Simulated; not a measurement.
## Run report: C₇H₁₆ (charge +1), geometry relaxation (part 1 of 3)

C₇H₁₆, charge +1, multiplicity 2, computed with HF/STO-3G, UHF.

The geometry was optimised with HF/STO-3G. Figures and captions count atoms from 1; the log counts them from 0 in places.

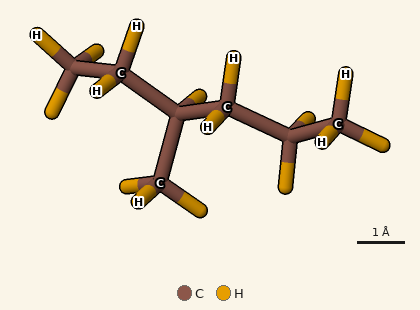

Fig. 1: The input geometry (stick view, seen at a tilt).

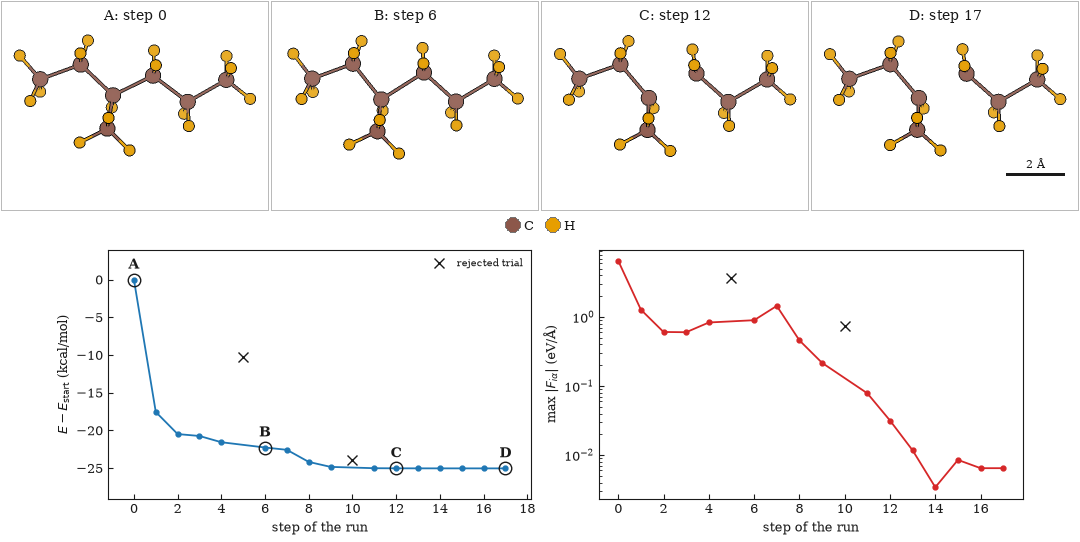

Fig. 2: Frames of the relaxation (ball-and-stick view, seen at a tilt) above the curves, on which the letters mark them (the first geometry is step 0 here and step 1 in the log).

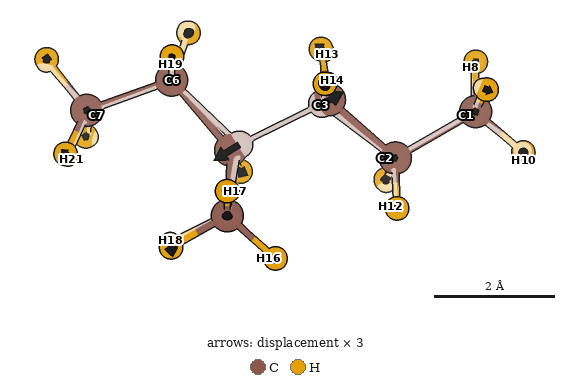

Fig. 3: Start (faint) and end (solid) with the displacements as black arrows, magnified 3 times (ball-and-stick view, seen at a tilt). The two geometries are laid on each other by the best rigid fit. After 17 geometry steps the energy has fallen by 25.0 kcal/mol. The largest force component goes from 6.5 to 0.0065 eV/Å. The line search rejected the trial steps at points 5, 10 (counted from 0) and went back. The atom that moves furthest after the best rigid fit is C4 (0.17 Å). By element the largest moves are C 0.17 Å, H 0.10 Å. Among the contacts that change: C3–C4 1.554 → 1.874 Å, C2–C3 1.546 → 1.527 Å, C4–C6 1.554 → 1.538 Å, C1–C2 1.542 → 1.555 Å. Among the angles that change: C2–C3–H14 109.3° → 117.2°, C2–C3–H13 108.4° → 115.6°, C5–C4–C6 111.6° → 118.3°. (Atoms are counted from 1 in the order of the input.)

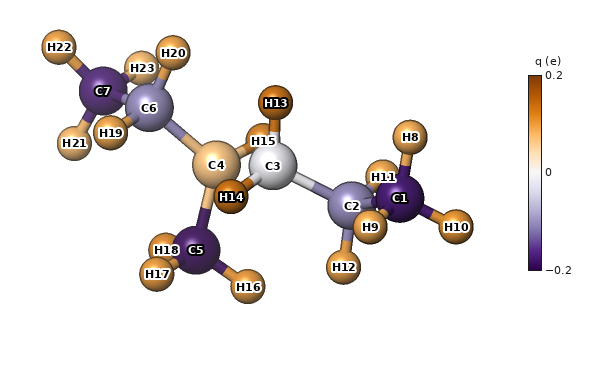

Fig. 4: Mulliken charges, as the colour of each atom (ball-and-stick view, seen at an oblique angle; atoms are numbered from 1 in the order of the input). By element: C −0.19 to +0.07 and H +0.08 to +0.14 e.

These pictures come from the run below.

Input file
```yaml
crystal:
  periodic: [false, false, false]
  atoms:
    - symbol: C
      position_ang: [-3.214740, 0.971965, -0.274538]
    - symbol: C
      position_ang: [-2.069049, -0.044521, -0.099153]
    - symbol: C
      position_ang: [-0.682810, 0.639280, -0.103196]
    - symbol: C
      position_ang: [0.503404, -0.318485, 0.195632]
    - symbol: C
      position_ang: [0.681625, -1.374077, -0.919728]
    - symbol: C
      position_ang: [1.797741, 0.514585, 0.406766]
    - symbol: C
      position_ang: [2.999177, -0.301138, 0.925104]
    - symbol: H
      position_ang: [-3.210706, 1.700053, 0.531199]
    - symbol: H
      position_ang: [-3.114003, 1.506511, -1.214523]
    - symbol: H
      position_ang: [-4.176550, 0.467572, -0.272060]
    - symbol: H
      position_ang: [-2.204434, -0.578675, 0.839566]
    - symbol: H
      position_ang: [-2.124447, -0.779052, -0.898743]
    - symbol: H
      position_ang: [-0.686525, 1.426185, 0.648310]
    - symbol: H
      position_ang: [-0.522013, 1.120482, -1.066209]
    - symbol: H
      position_ang: [0.286252, -0.842116, 1.127434]
    - symbol: H
      position_ang: [-0.217178, -1.969484, -1.037357]
    - symbol: H
      position_ang: [0.898922, -0.894484, -1.869455]
    - symbol: H
      position_ang: [1.496847, -2.050108, -0.685944]
    - symbol: H
      position_ang: [2.068801, 0.999283, -0.529481]
    - symbol: H
      position_ang: [1.584124, 1.304886, 1.123648]
    - symbol: H
      position_ang: [3.331285, -1.030115, 0.193547]
    - symbol: H
      position_ang: [3.833337, 0.360096, 1.140609]
    - symbol: H
      position_ang: [2.740941, -0.828543, 1.838672]
basis:
  gaussian:
    orbitals: STO-3G
total_charge: 1
magnetization:
  spin_polarized: true
  initial_magnetization: 1
hamiltonian:
  xc: hf
relax: {}
```

Run as:
```bash
dft run job.yaml --threads 1 --pin off --max-ram 3480MiB --events-out events.jsonl --progress --plain --runs-dir runs
```

The program's output
```
The last accepted step is kept in runs//last_step.txt (removed where the run ends without a failure and the disk answers)
Functional definition: HF
  name "HF"
  exchange = exact_x
  correlation = 0
783 factors; integrals over basis functions are off by at most 1.4e-5 eV
mean field evaluation 1: about -7368.6010 eV, gradient 1.2e1 eV
mean field evaluation 2: about -7368.9724 eV, gradient 1.2e1 eV
mean field evaluation 4: about -7370.4276 eV, gradient 1.5e0 eV
mean field evaluation 8: about -7370.4833 eV, gradient 2.0e-1 eV
mean field evaluation 16: about -7370.2480 eV, gradient 9.2e-1 eV
mean field evaluation 32: about -7369.9777 eV, gradient 4.3e0 eV
mean field evaluation 64: about -7369.5550 eV, gradient 1.4e0 eV
mean field evaluation 96: about -7370.2905 eV, gradient 1.7e0 eV
mean field -7370.48821786 eV, -270.8604461100 hartree, gradient 1.6e-5 eV, S^2 0.762178; 2 other end points of the search recorded, 0 dependent functions left out
the calculation of the forces begins
reference -7370.48821786 eV, -270.8604461100 hartree; 29, 28 occupied and 22, 23 virtual orbitals, 783 factors
relax step   1: F+E_penalty+E_count = -7370.48821786 eV  Δ(F+E_penalty+E_count) = +0.000e0 eV  max|allowed force component| = 6.524e0 eV/Å  Δτ_max = 0.0000 Å  (174 SCF iters, accepted)
these checks for a lower state are left out or cut short: starts, cluster_reference, orbital_swaps, neighbouring_geometries, increment
783 factors; integrals over basis functions are off by at most 2.4e-5 eV
mean field -7371.24894180 eV, -270.8884021992 hartree, gradient 1.7e-5 eV, S^2 0.761619; 0 other end points of the search recorded, 0 dependent functions left out
[... from here on the field's lines of each further geometry are left out, up to the last ...]
relax step   2: F+E_penalty+E_count = -7371.24894180 eV  Δ(F+E_penalty+E_count) = -7.607e-1 eV  max|allowed force component| = 1.279e0 eV/Å  Δτ_max = 0.1948 Å  (37 SCF iters, accepted)
relax step   3: F+E_penalty+E_count = -7371.37606976 eV  Δ(F+E_penalty+E_count) = -1.271e-1 eV  max|allowed force component| = 6.075e-1 eV/Å  Δτ_max = 0.0794 Å  (34 SCF iters, accepted)
relax step   4: F+E_penalty+E_count = -7371.38713465 eV  Δ(F+E_penalty+E_count) = -1.106e-2 eV  max|allowed force component| = 6.023e-1 eV/Å  Δτ_max = 0.0144 Å  (33 SCF iters, accepted)
relax step   5: F+E_penalty+E_count = -7371.42305058 eV  Δ(F+E_penalty+E_count) = -3.592e-2 eV  max|allowed force component| = 8.335e-1 eV/Å  Δτ_max = 0.0404 Å  (37 SCF iters, accepted)
relax step   6: F+E_penalty+E_count = -7370.93318015 eV  Δ(F+E_penalty+E_count) = +4.899e-1 eV  max|allowed force component| = 3.686e0 eV/Å  Δτ_max = 0.1912 Å  (34 SCF iters, rejected (line search))
relax step   7: F+E_penalty+E_count = -7371.45341768 eV  Δ(F+E_penalty+E_count) = -3.037e-2 eV  max|allowed force component| = 8.994e-1 eV/Å  Δτ_max = 0.0267 Å  (38 SCF iters, accepted)
relax step   8: F+E_penalty+E_count = -7371.46672472 eV  Δ(F+E_penalty+E_count) = -1.331e-2 eV  max|allowed force component| = 1.449e0 eV/Å  Δτ_max = 0.0966 Å  (33 SCF iters, accepted)
relax step   9: F+E_penalty+E_count = -7371.53626381 eV  Δ(F+E_penalty+E_count) = -6.954e-2 eV  max|allowed force component| = 4.592e-1 eV/Å  Δτ_max = 0.1500 Å  (37 SCF iters, accepted)
relax step  10: F+E_penalty+E_count = -7371.56485416 eV  Δ(F+E_penalty+E_count) = -2.859e-2 eV  max|allowed force component| = 2.168e-1 eV/Å  Δτ_max = 0.0927 Å  (37 SCF iters, accepted)
relax step  11: F+E_penalty+E_count = -7371.52794857 eV  Δ(F+E_penalty+E_count) = +3.691e-2 eV  max|allowed force component| = 7.322e-1 eV/Å  Δτ_max = 0.1659 Å  (33 SCF iters, rejected (line search))
relax step  12: F+E_penalty+E_count = -7371.57252169 eV  Δ(F+E_penalty+E_count) = -7.668e-3 eV  max|allowed force component| = 7.845e-2 eV/Å  Δτ_max = 0.0427 Å  (35 SCF iters, accepted)
relax step  13: F+E_penalty+E_count = -7371.57307215 eV  Δ(F+E_penalty+E_count) = -5.505e-4 eV  max|allowed force component| = 3.164e-2 eV/Å  Δτ_max = 0.0170 Å  (30 SCF iters, accepted)
relax step  14: F+E_penalty+E_count = -7371.57329603 eV  Δ(F+E_penalty+E_count) = -2.239e-4 eV  max|allowed force component| = 1.168e-2 eV/Å  Δτ_max = 0.0051 Å  (30 SCF iters, accepted)
relax step  15: F+E_penalty+E_count = -7371.57338134 eV  Δ(F+E_penalty+E_count) = -8.531e-5 eV  max|allowed force component| = 3.415e-3 eV/Å  Δτ_max = 0.0089 Å  (30 SCF iters, accepted)
relax step  16: F+E_penalty+E_count = -7371.57343885 eV  Δ(F+E_penalty+E_count) = -5.751e-5 eV  max|allowed force component| = 8.506e-3 eV/Å  Δτ_max = 0.0126 Å  (29 SCF iters, accepted)
relax step  17: F+E_penalty+E_count = -7371.57347699 eV  Δ(F+E_penalty+E_count) = -3.813e-5 eV  max|allowed force component| = 6.453e-3 eV/Å  Δτ_max = 0.0118 Å  (29 SCF iters, accepted)
the calculation of the forces begins
reference -7371.57351127 eV, -270.9003299071 hartree; 29, 28 occupied and 22, 23 virtual orbitals, 783 factors
relax step  18: F+E_penalty+E_count = -7371.57351127 eV  Δ(F+E_penalty+E_count) = -3.428e-5 eV  max|allowed force component| = 6.455e-3 eV/Å  Δτ_max = 0.0138 Å  (29 SCF iters, accepted)
783 factors; integrals over basis functions are off by at most 1.7e-5 eV
mean field -7371.57351127 eV, -270.9003299071 hartree, gradient 2.5e-5 eV, S^2 0.756227; 1 other end points of the search recorded, 0 dependent functions left out
the calculation of the forces begins
reference -7371.57351127 eV, -270.9003299071 hartree; 29, 28 occupied and 22, 23 virtual orbitals, 783 factors
Total energy: -7371.57351127 eV, -270.9003299071 hartree
Atom 0 at    -3.247308     0.991610    -0.266304 Å, force    -0.001101     0.002871    -0.001068 eV/Å
Atom 1 at    -2.096508    -0.039196    -0.088919 Å, force     0.001945    -0.001736     0.000151 eV/Å
Atom 2 at    -0.782526     0.736452    -0.156946 Å, force     0.001341     0.003790    -0.001052 eV/Å
Atom 3 at     0.628494    -0.439346     0.212768 Å, force    -0.001724    -0.001107     0.002498 eV/Å
Atom 4 at     0.686534    -1.408990    -0.966893 Å, force    -0.000243    -0.003513    -0.004224 eV/Å
Atom 5 at     1.811169     0.519702     0.428474 Å, force    -0.002705     0.000927    -0.000691 eV/Å
Atom 6 at     3.028964    -0.294279     0.948260 Å, force     0.000687     0.000018     0.000294 eV/Å
Atom 7 at    -3.233042     1.731225     0.529173 Å, force    -0.000281    -0.002361    -0.002741 eV/Å
Atom 8 at    -3.173438     1.495615    -1.225820 Å, force    -0.000525    -0.001571     0.002641 eV/Å
Atom 9 at    -4.190650     0.453452    -0.226392 Å, force     0.001043     0.001086    -0.000346 eV/Å
Atom 10 at    -2.194005    -0.533869     0.876064 Å, force     0.000429     0.002092    -0.002318 eV/Å
Atom 11 at    -2.145619    -0.783094    -0.880160 Å, force    -0.000454     0.001052     0.002989 eV/Å
Atom 12 at    -0.621386     1.463705     0.644334 Å, force     0.000289    -0.002697    -0.001849 eV/Å
Atom 13 at    -0.464592     1.095646    -1.141495 Å, force    -0.001909    -0.002441     0.004392 eV/Å
Atom 14 at     0.211343    -0.866460     1.134933 Å, force     0.001831     0.001461    -0.002251 eV/Å
Atom 15 at    -0.241673    -1.957685    -1.089137 Å, force     0.006455     0.003413     0.000830 eV/Å
Atom 16 at     0.950766    -0.899895    -1.889759 Å, force    -0.001252    -0.003883     0.006370 eV/Å
Atom 17 at     1.472813    -2.128842    -0.729051 Å, force    -0.003657     0.004519    -0.002885 eV/Å
Atom 18 at     2.064572     1.014529    -0.507348 Å, force    -0.000021    -0.000475     0.000600 eV/Å
Atom 19 at     1.548466     1.272906     1.168511 Å, force     0.000391    -0.000269    -0.001151 eV/Å
Atom 20 at     3.377999    -0.999140     0.200119 Å, force    -0.000036     0.000565    -0.000389 eV/Å
Atom 21 at     3.830299     0.406608     1.166164 Å, force    -0.001017    -0.000786     0.001095 eV/Å
Atom 22 at     2.779329    -0.830555     1.859524 Å, force     0.000514    -0.000953    -0.000895 eV/Å
Dipole moment:    -0.012304     0.030030    -0.004012 e Å
```

Trajectory as extended XYZ (Å, eV, eV/Å), 18 frames, from step=1 to step=18
```
23
Properties=species:S:1:pos:R:3:forces:R:3 step=1 energy=-7370.48822
C    -3.2147    0.9720   -0.2745    0.6049   1.6629  -0.1004
C    -2.0690   -0.0445   -0.0992   -0.7443  -3.0736   0.5391
C    -0.6828    0.6393   -0.1032   -0.8260   5.2448  -0.8716
C     0.5034   -0.3185    0.1956    0.4469  -6.5235   0.1995
C     0.6816   -1.3741   -0.9197   -0.2064   0.4573  -0.2785
C     1.7977    0.5146    0.4068    1.0245   4.1442  -0.2186
C     2.9992   -0.3011    0.9251   -0.3771  -2.0421   0.3188
H    -3.2107    1.7001    0.5312   -0.0500   0.0307   0.0643
H    -3.1140    1.5065   -1.2145   -0.0163   0.0063  -0.0726
H    -4.1765    0.4676   -0.2721    0.1105  -0.5789   0.0762
H    -2.2044   -0.5787    0.8396   -0.0343  -0.0542   0.1032
H    -2.1244   -0.7791   -0.8987    0.1753  -0.0721  -0.1112
H    -0.6865    1.4262    0.6483    0.0842   0.1702   0.1715
H    -0.5220    1.1205   -1.0662    0.2911   0.0512  -0.1983
H     0.2863   -0.8421    1.1274   -0.1157  -0.0853   0.2304
H    -0.2172   -1.9695   -1.0374   -0.0745  -0.1276   0.1271
H     0.8989   -0.8945   -1.8695    0.0211   0.0660  -0.0030
H     1.4968   -2.0501   -0.6859    0.0602  -0.0795   0.2388
H     2.0688    0.9993   -0.5295   -0.1634   0.0230  -0.2190
H     1.5841    1.3049    1.1236   -0.0293   0.1283   0.1035
H     3.3313   -1.0301    0.1935   -0.0202  -0.0177  -0.1126
H     3.8333    0.3601    1.1406   -0.2134   0.6982  -0.1006
H     2.7409   -0.8285    1.8387    0.0521  -0.0287   0.1138
```

Time and hardware: the run behind this (23 atoms in its input) took 52 s of wall time on one thread of Arm Neoverse V1. The host was shared, so the time is rough. The program was a development build.
